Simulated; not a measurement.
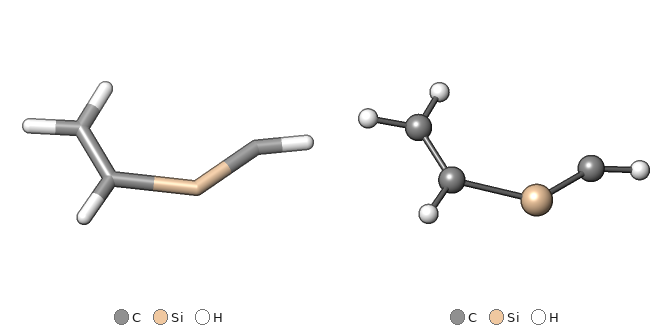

Both panels show the same species.

The computed structure is the end point of a PBE-D4/def2-SVP optimisation. No frequency run is at hand to confirm it as a minimum.

What does the picture show?

It has 8 atoms: 3 carbon, 4 hydrogen and 1 silicon (C3H4Si). All atoms lie on one plane. Coordination: 1 C bent; 1 Si bent; 2 C trigonal planar.

The calculation behind this (8 atoms in its input) took 21 s of wall time on 2 threads of Arm Neoverse V2. The host was shared with other jobs. The program was a development build.
